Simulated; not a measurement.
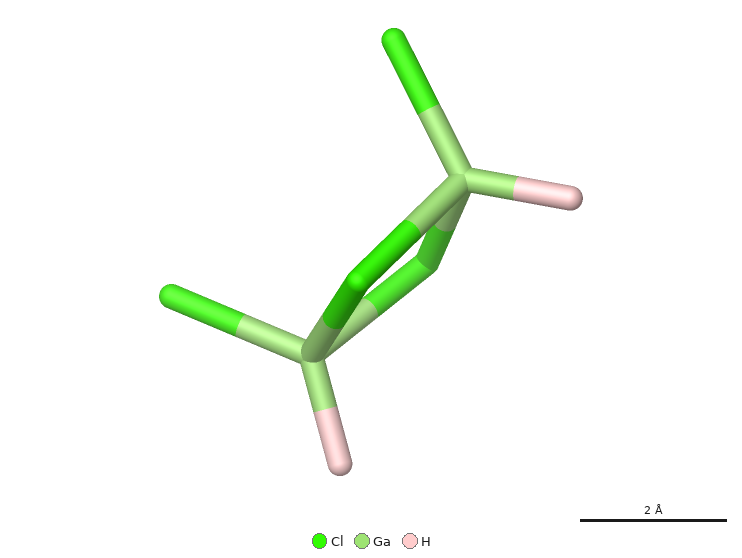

The structure as it stands in the input.

The calculation was set up as follows.

```yaml
crystal:
  periodic: [false, false, false]
  atoms:
    - {symbol: Cl, position_ang: [1.174740, 0.770543, -2.681091]}
    - {symbol: Ga, position_ang: [1.455873, 0.533890, -0.581745]}
    - {symbol: Cl, position_ang: [0.593304, -1.566410, -0.017228]}
    - {symbol: Ga, position_ang: [-1.319859, -0.533032, 0.846755]}
    - {symbol: Cl, position_ang: [-2.861308, -0.781074, -0.603992]}
    - {symbol: Cl, position_ang: [-0.363877, 1.567837, 0.464096]}
    - {symbol: H, position_ang: [2.752600, 0.808305, 0.209945]}
    - {symbol: H, position_ang: [-1.431484, -0.800049, 2.363261]}
basis:
  gaussian: {orbitals: "6-31G*"}
hamiltonian: {xc: {name: revPBE}, dispersion: d4}
md: {timestep: 0.5 fs, n_steps: 30, ensemble: nvt_langevin, temperature: 1000, initial_velocities: maxwell_boltzmann, friction: 0.01, seed: 472}
```

Command:

```sh
dft run in.yaml --threads 4 --pin off --events-out ev --progress --plain --max-ram 11315MiB
```

Output (its end):

```
mean field -154851.27607835 eV, -5690.6794339144 hartree, gradient 2.7e-5 eV, S^2 0.000000; 1 other end points of the search recorded, 0 dependent functions left out
the calculation of the forces begins
reference -154851.27615166 eV, -5690.6794366087 hartree; 66, 66 occupied and 84, 84 virtual orbitals, 1780 factors
md step    30: t =    15.00 fs  T =   647.7 K  F+E_penalty+E_count = -154852.15335370 eV  E_kin = 0.669748 eV  (27 SCF iters, 3 dispersion substeps)
Total energy: -154852.15342702 eV, -5690.7116758834 hartree
Atom 0 at     1.065068     0.756335    -2.790467 Å, force     0.224505     0.012910     0.677784 eV/Å
Atom 1 at     1.414050     0.512087    -0.641272 Å, force    -0.271638     0.141407    -1.159401 eV/Å
Atom 2 at     0.664723    -1.548951     0.025886 Å, force    -0.446539    -1.125001    -0.136715 eV/Å
Atom 3 at    -1.254194    -0.462458     0.886426 Å, force    -0.988792    -1.385899     1.269113 eV/Å
Atom 4 at    -2.859960    -0.815218    -0.568409 Å, force     0.288448     0.069293     0.261239 eV/Å
Atom 5 at    -0.371166     1.530174     0.521702 Å, force    -0.050921     1.596766    -0.204263 eV/Å
Atom 6 at     2.334437     0.512271     0.530928 Å, force     1.296353     0.565194     0.378169 eV/Å
Atom 7 at    -1.304838    -0.747921     2.511400 Å, force    -0.051415     0.125330    -1.085924 eV/Å
Dipole moment:     0.473183     0.170796     0.404650 e Å
```

The run converged.

A run of the calculation behind this (8 atoms in its input) took 91 s of wall time on 4 threads of Arm Neoverse V1. The host was shared, and the program was a development build.
